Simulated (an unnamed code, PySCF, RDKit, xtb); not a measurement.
# AlGeSbH3F: a search for the lowest isomer, part 3 of 3

Only the formula AlGeSbH3F is given. Aim: find the structure of lowest free energy at 298.15 K, then its properties.

xtb, the unnamed code and PySCF; isolated molecules. The steps go on from the part before.

## Step 14: Density, orbitals and dipole (PBE0/def2-TZVPD)

Contents of input.yaml:

```yaml
crystal:
  periodic: [false, false, false]
  atoms:
    - {symbol: Al, position_ang: [-2.544490, 0.165643, -0.433557]}
    - {symbol: F, position_ang: [-4.186390, 0.412873, -0.734789]}
    - {symbol: Ge, position_ang: [-2.267458, 0.692038, 2.268553]}
    - {symbol: Sb, position_ang: [-0.808759, 2.022279, 0.536256]}
    - {symbol: H, position_ang: [-1.651430, -0.716966, -1.410400]}
    - {symbol: H, position_ang: [-2.399379, -0.670055, 1.186929]}
    - {symbol: H, position_ang: [-1.533486, 3.358419, 1.367716]}
basis:
  gaussian: {orbitals: def2-TZVPD}
hamiltonian: {xc: pbe0}
output: {forces: true, orbitals: {seedname: orbitals}}
```

Launch:

```console
$ dft run input.yaml --threads 2 --pin off --max-ram 4350MiB --events-out events.jsonl --progress --plain --runs-dir runs
```

Standard output, shortened:

```text
Warning: RAYON_NUM_THREADS=2 ignored (pool sized by the plan → 2); use --threads N
Functional definition: PBE0
  name "PBE0"
[...]
1553 factors; their error is unknown
[...]
mean field -72409.47387618 eV, -2660.9990840453 hartree, gradient 2.4e-5 eV, S^2 0.000000; 0 other end points of the search recorded, 0 dependent functions left out
[...]
reference -72409.47391631 eV, -2660.9990855201 hartree; 40, 40 occupied and 180, 180 virtual orbitals, 1553 factors
[...]
Atom 2 at    -2.267458     0.692038     2.268553 Å, force     0.191471     0.023628    -0.364718 eV/Å
Atom 3 at    -0.808759     2.022279     0.536256 Å, force    -0.370408     0.026711     0.404922 eV/Å
Atom 4 at    -1.651430    -0.716966    -1.410400 Å, force    -0.108902     0.095775     0.144229 eV/Å
Atom 5 at    -2.399379    -0.670055     1.186929 Å, force    -0.032614     0.163613     0.052660 eV/Å
Atom 6 at    -1.533486     3.358419     1.367716 Å, force     0.134776    -0.244200    -0.179473 eV/Å
Dipole moment:     0.372902     0.049699     0.405903 e Å
```

Run time: 11 s. Hardware: 2 threads of Intel Xeon Platinum 8375C at 2.90GHz (Ice Lake), shared host; peak memory 0.77 GiB.

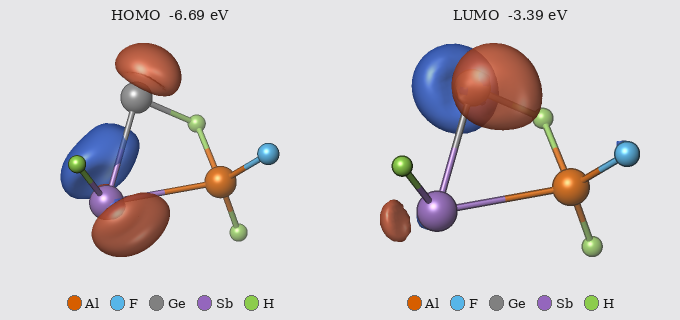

Frontier orbitals of this run, surfaces at ±0.2 Å^-3/2.

## Step 15: Frequencies after a tight-binding relaxation (GFN2-xTB)

Contents of start.xyz:

```xyz
7
c492a
Al    -2.544490     0.165643    -0.433557
F     -4.186390     0.412873    -0.734789
Ge    -2.267458     0.692038     2.268553
Sb    -0.808759     2.022279     0.536256
H     -1.651430    -0.716966    -1.410400
H     -2.399379    -0.670055     1.186929
H     -1.533486     3.358419     1.367716
```

Launch:

```console
$ xtb start.xyz --gfn 2 --ohess tight
```

Standard output, shortened:

```text
[...]
         ::                     SUMMARY                     ::
         :::::::::::::::::::::::::::::::::::::::::::::::::::::
         :: total energy             -11.578058404872 Eh    ::
         :: gradient norm              0.000271723725 Eh/a0 ::
         :: HOMO-LUMO gap              1.457822429982 eV    ::
         ::.................................................::
         :: SCC energy               -11.608666393896 Eh    ::
         :: -> isotropic ES            0.038458462615 Eh    ::
         :: -> anisotropic ES         -0.000780129252 Eh    ::
         :: -> anisotropic XC         -0.002551296566 Eh    ::
         :: -> dispersion             -0.006154168546 Eh    ::
         :: repulsion energy           0.030607989024 Eh    ::
         :: add. restraining           0.000000000000 Eh    ::
         :: total charge               0.000000000000 e     ::
         :::::::::::::::::::::::::::::::::::::::::::::::::::::
[...]
          | TOTAL ENERGY              -11.578058404699 Eh   |
          | TOTAL ENTHALPY            -11.549080857887 Eh   |
          | TOTAL FREE ENERGY         -11.592100634686 Eh   |
          | GRADIENT NORM               0.000272017598 Eh/α |
[...]
```

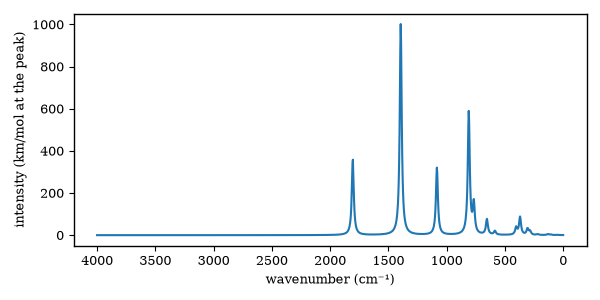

Harmonic infrared spectrum, unscaled, lines broadened by 10 cm⁻¹.

## Step 16: Electronic excitations (TD-B3LYP/def2-SVPD)

An in-house driver calls PySCF's response routines at TD-B3LYP/def2-SVPD; it has no typed input.

Standard output:

```text
coarse grid: 34512 points
cycle   1  E = -2658.6806882855  dE = -2.372e+01  |g| = 2.948e+00  |ddm| = 1.454e+01
cycle   2  E = -2632.2615120698  dE =  2.642e+01  |g| = 1.119e+01  |ddm| = 2.382e+01
cycle   3  E = -2659.4606450281  dE = -2.720e+01  |g| = 1.934e+00  |ddm| = 2.019e+01
cycle   4  E = -2660.6174663120  dE = -1.157e+00  |g| = 1.031e+00  |ddm| = 3.994e+00
cycle   5  E = -2661.0814442731  dE = -4.640e-01  |g| = 4.022e-01  |ddm| = 2.486e+00
cycle   6  E = -2661.1412357893  dE = -5.979e-02  |g| = 1.379e-01  |ddm| = 7.520e-01
cycle   7  E = -2661.1446807920  dE = -3.445e-03  |g| = 6.762e-02  |ddm| = 2.031e-01
cycle   8  E = -2661.1453990098  dE = -7.182e-04  |g| = 2.283e-02  |ddm| = 8.381e-02
cycle   9  E = -2661.1456016097  dE = -2.026e-04  |g| = 3.357e-03  |ddm| = 3.882e-02
cycle  10  E = -2661.1456041619  dE = -2.552e-06  |g| = 1.328e-03  |ddm| = 7.027e-03
final grid: 66696 points
cycle  11  E = -2661.1456125504  dE =  3.779e-06  |g| = 3.077e-03  |ddm| = 7.755e-03
cycle  12  E = -2661.1455895043  dE =  2.305e-05  |g| = 7.625e-03  |ddm| = 1.844e-02
cycle  13  E = -2661.1456172684  dE = -2.776e-05  |g| = 2.740e-04  |ddm| = 1.302e-02
cycle  14  E = -2661.1456172945  dE = -2.602e-08  |g| = 3.228e-05  |ddm| = 4.502e-04
cycle  15  E = -2661.1456172948  dE = -3.615e-10  |g| = 9.761e-06  |ddm| = 5.609e-05
converged SCF energy = -2661.1456172948

Static polarisability (au): isotropic 114.747, principal 84.468 119.472 140.300

Singlet excitations
state   eV       nm        f      main configurations
  1   2.1287    582.4   0.00236   H->L 0.92
  2   3.2085    386.4   0.02188   H-1->L 0.83
  3   4.2165    294.0   0.01427   H->L+1 0.72, H->L+2 0.16
  4   4.3147    287.4   0.00501   H-2->L 0.83, H-3->L 0.11
  5   4.4213    280.4   0.00330   H-3->L 0.64, H->L+2 0.27
  6   4.6420    267.1   0.02749   H->L+2 0.33, H-3->L 0.20, H->L+3 0.14
  7   5.0164    247.2   0.00819   H-1->L+1 0.65, H->L+4 0.12, H->L+3 0.12
  8   5.0807    244.0   0.01064   H-1->L+2 0.63, H->L+3 0.32

Triplet excitations (Tamm-Dancoff, eV): 1.4365 2.1828 3.6711
```

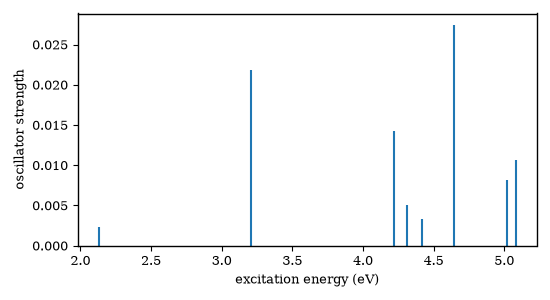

Vertical excitations as sticks.

The roots found:

| excited state | energy (eV) | strength |
| --- | --- | --- |
| 1 | 2.129 | 0.0024 |
| 2 | 3.208 | 0.0219 |
| 3 | 4.216 | 0.0143 |
| 4 | 4.315 | 0.0050 |
| 5 | 4.421 | 0.0033 |
| 6 | 4.642 | 0.0275 |
| 7 | 5.016 | 0.0082 |
| 8 | 5.081 | 0.0106 |

## Step 17: The cation at the same geometry (PBE0/def2-TZVPD)

Contents of input.yaml:

```yaml
crystal:
  periodic: [false, false, false]
  atoms:
    - symbol: Al
      position_ang: [-2.544490, 0.165643, -0.433557]
    - symbol: F
      position_ang: [-4.186390, 0.412873, -0.734789]
    - symbol: Ge
      position_ang: [-2.267458, 0.692038, 2.268553]
    - symbol: Sb
      position_ang: [-0.808759, 2.022279, 0.536256]
    - symbol: H
      position_ang: [-1.651430, -0.716966, -1.410400]
    - symbol: H
      position_ang: [-2.399379, -0.670055, 1.186929]
    - symbol: H
      position_ang: [-1.533486, 3.358419, 1.367716]
basis:
  gaussian: {orbitals: def2-TZVPD}
total_charge: 1
magnetization: {spin_polarized: true, initial_magnetization: 1}
hamiltonian: {xc: {name: PBE0}}
```

Launch:

```console
$ dft run input.yaml --threads 2 --pin off --max-ram 4350MiB --events-out events.jsonl --progress --plain --runs-dir runs
```

Standard output, shortened:

```text
Warning: RAYON_NUM_THREADS=2 ignored (pool sized by the plan → 2); use --threads N
Functional definition: PBE0
  name "PBE0"
[...]
1553 factors; their error is unknown
[...]
mean field -72401.00110736 eV, -2660.6877155343 hartree, gradient 2.7e-5 eV, S^2 0.767807; 4 other end points of the search recorded, 0 dependent functions left out
reference -72401.00114741 eV, -2660.6877170063 hartree; 40, 39 occupied and 180, 181 virtual orbitals, 1553 factors
Total energy: -72401.00114741 eV, -2660.6877170063 hartree
```

It took 19 s on 2 threads of Intel Xeon Platinum 8375C at 2.90GHz (Ice Lake), shared host; peak memory 1 GiB.

Difference from the parent: 8.47 eV.

## Step 18: The anion at the same geometry (PBE0/def2-TZVPD)

input.yaml, as its differences from that of step 17:

```diff
@@ -18,5 +18,11 @@
 basis:
-  gaussian: {orbitals: def2-TZVPD}
-total_charge: 1
-magnetization: {spin_polarized: true, initial_magnetization: 1}
-hamiltonian: {xc: {name: PBE0}}
+  gaussian:
+    orbitals: def2-TZVPD
+total_charge: -1
+magnetization:
+  spin_polarized: true
+  initial_magnetization: 1
+hamiltonian:
+  xc: {name: PBE0}
+scf:
+  lower_state_search: off
```

Launch:

```console
$ dft run input.yaml --threads 2 --pin off --max-ram 4350MiB --events-out events.jsonl --progress --plain --runs-dir runs
```

Standard output, shortened:

```text
Warning: RAYON_NUM_THREADS=2 ignored (pool sized by the plan → 2); use --threads N
Functional definition: PBE0
  name "PBE0"
[...]
1553 factors; their error is unknown
[...]
mean field -72411.27937551 eV, -2661.0654349220 hartree, gradient 4.1e-6 eV, S^2 0.756538; 0 other end points of the search recorded, 0 dependent functions left out
reference -72411.27941730 eV, -2661.0654364577 hartree; 41, 40 occupied and 179, 180 virtual orbitals, 1553 factors
Total energy: -72411.27941730 eV, -2661.0654364577 hartree
Checks for a lower state left out: stability, starts, cluster_reference, orbital_swaps, neighbouring_geometries, increment
```

Run time: 8.7 s. Hardware: 2 threads of Intel Xeon Platinum 8375C at 2.90GHz (Ice Lake), shared host; peak memory 0.87 GiB.

Parent less the species with the added electron: 1.81 eV.

## Step 19: The triplet at the same geometry (PBE0/def2-TZVPD)

Contents of input.yaml:

```yaml
crystal:
  periodic: [false, false, false]
  atoms:
    - {symbol: Al, position_ang: [-2.544490, 0.165643, -0.433557]}
    - {symbol: F, position_ang: [-4.186390, 0.412873, -0.734789]}
    - {symbol: Ge, position_ang: [-2.267458, 0.692038, 2.268553]}
    - {symbol: Sb, position_ang: [-0.808759, 2.022279, 0.536256]}
    - {symbol: H, position_ang: [-1.651430, -0.716966, -1.410400]}
    - {symbol: H, position_ang: [-2.399379, -0.670055, 1.186929]}
    - {symbol: H, position_ang: [-1.533486, 3.358419, 1.367716]}
basis:
  gaussian: {orbitals: def2-TZVPD}
magnetization: {spin_polarized: true, initial_magnetization: 2}
hamiltonian: {xc: {name: PBE0}}
```

Launch:

```console
$ dft run input.yaml --threads 2 --pin off --max-ram 4350MiB --events-out events.jsonl --progress --plain --runs-dir runs
```

Standard output, shortened:

```text
Warning: RAYON_NUM_THREADS=2 ignored (pool sized by the plan → 2); use --threads N
Functional definition: PBE0
  name "PBE0"
[...]
1553 factors; their error is unknown
[...]
mean field -72408.09467816 eV, -2660.9483994531 hartree, gradient 2.2e-5 eV, S^2 2.011291; 2 other end points of the search recorded, 0 dependent functions left out
reference -72408.09472033 eV, -2660.9484010028 hartree; 41, 39 occupied and 179, 181 virtual orbitals, 1553 factors
Total energy: -72408.09472033 eV, -2660.9484010028 hartree
```

It took 17 s on 2 threads of Intel Xeon Platinum 8375C at 2.90GHz (Ice Lake), shared host; peak memory 1 GiB.

It lies 1.38 eV above the singlet.

## Step 20: Outcome

The summary covers parts 1 to 3.

| quantity | value |
| --- | --- |
| lowest structure found | hydrogen-bridged, singlet, C1 |
| next finalist | [F][AlH][GeH]=[SbH], singlet, 0.3 kcal/mol higher in G |
| share at equilibrium, among the finalists | 55.7 % |
| funnel | 106 starts, 60 minima at GFN2-xTB, 19 screening runs, 5 rescued, 6 relaxed, 4 ranked |
| harmonic wavenumbers, lowest and highest (PBE-D3(BJ)/def2-SVP) | 77 and 1903 cm⁻¹ |
| rotational constants, same geometry | 0.06021, 0.04138, 0.02621 cm⁻¹ |
| dipole moment (PBE0/def2-TZVPD) | 2.66 D |
| HOMO energy (PBE0/def2-TZVPD) | -6.69 eV |
| LUMO energy (PBE0/def2-TZVPD) | -3.39 eV |
| HOMO–LUMO gap (PBE0/def2-TZVPD) | 3.30 eV |
| lowest excitation (TD-B3LYP/def2-SVPD) | 2.13 eV (f = 0.002) |
| strongest of the states computed, same level | 4.64 eV (f = 0.027) |
| lowest triplet excitation, same level, Tamm-Dancoff | 1.44 eV |
| vertical ionisation energy | 8.47 eV |
| vertical electron affinity | 1.81 eV |
| vertical triplet less singlet | +1.38 eV |

What this shows: a hydrogen-bridged structure, in which H6 bridges Ge3 and Al1 (1.744 and 1.829 Å) comes out lowest. Its margin of 0.3 kcal/mol is inside the likely error of CCSD(T)/def2-SVP + MP2/def2-TZVPP - MP2/def2-SVP with harmonic terms (about 1.5 kcal/mol), so the order of the first two is not settled. PBE-D3(BJ)/def2-SVP already puts its bonding pattern lowest among the structures in one piece; HF/def2-SVP and MP2/def2-SVP favour the singlet [F][AlH][GeH]=[SbH]. Spin-orbit coupling, which matters for elements this heavy, is left out. 14 minima inside the window were never screened. The search is not exhaustive (a finite list of starts, one conformer a finalist), so a lower isomer can't be ruled out. Patterns outside the rules of the enumeration were met only by chance.
